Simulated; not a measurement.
Input

```
crystal:
  periodic: [false, false, false]
  atoms:
    - {symbol: Al, position_ang: [-0.553805, -0.371471, -0.677682]}
    - {symbol: C, position_ang: [0.955242, 0.222733, 1.516190]}
    - {symbol: C, position_ang: [-0.969969, -2.070102, -0.316580]}
    - {symbol: H, position_ang: [1.305990, -0.473655, 0.742242]}
    - {symbol: C, position_ang: [-0.290062, 1.395158, -1.445107]}
    - {symbol: H, position_ang: [-0.139275, 0.271401, 1.576722]}
    - {symbol: H, position_ang: [1.300730, -0.177925, 2.468402]}
    - {symbol: H, position_ang: [1.365340, 1.214859, 1.342749]}
    - {symbol: H, position_ang: [-1.585645, -2.681579, -0.969534]}
    - {symbol: H, position_ang: [-0.655957, -2.570187, 0.594813]}
    - {symbol: H, position_ang: [-0.807759, 1.455673, -2.406821]}
    - {symbol: H, position_ang: [0.767189, 1.604233, -1.623521]}
    - {symbol: H, position_ang: [-0.691919, 2.181061, -0.801673]}
basis:
  gaussian: {orbitals: def2-TZVPP}
hamiltonian: {xc: pbe0, dispersion: d4}
output: {orbitals: {seedname: orbitals}}
```

Launched as:

```sh
dft run in.yaml --threads 4 --pin off --events-out ev --progress --plain --max-ram 9574MiB
```

The product side of a reaction path; geometry: PBE0-D4/def2-TZVP.

All numbers below come from RKS PBE0-D4/def2-TZVPP.

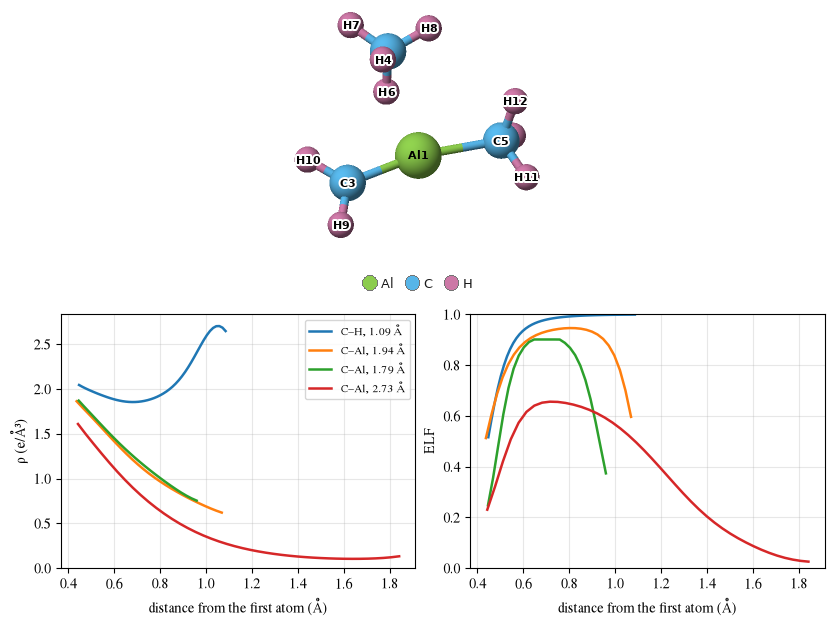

C2H5Al···CH4. Electron density and electron localisation function along straight lines between neighbouring atoms. The curves leave out the atomic cores. The structure is drawn too.

Question: Compare the contacts.

Answer: C–H (1.09 Å): ρ at the midpoint is about 1.9 e/Å³; the ELF climbs to about 1 towards the hydrogen, as it does in any bond to H (an ordinary covalent bond to hydrogen).
C–Al (1.94 Å): ρ is about 0.72 e/Å³ halfway; the ELF peaks at about 0.95 between the atoms; a shared but strongly polarised pair.
C–Al (1.79 Å): ρ at the midpoint is about 0.84 e/Å³; the ELF peaks at about 0.90 in the valence shell of C, 0.6 Å from its nucleus, and is about 0.65 at the midpoint.
C2···Al1 (2.73 Å): the density falls to about 0.1 e/Å³ on the way; the ELF peaks at about 0.65 in the valence shell of C, 0.7 Å from its nucleus, and is about 0.25 at the midpoint.

Cost: a run of the PBE0-D4/def2-TZVPP calculation behind this (13 atoms in its input) needed 2.2 s of wall time on 4 threads of Arm Neoverse V2. The host was shared, and the program was a development build.
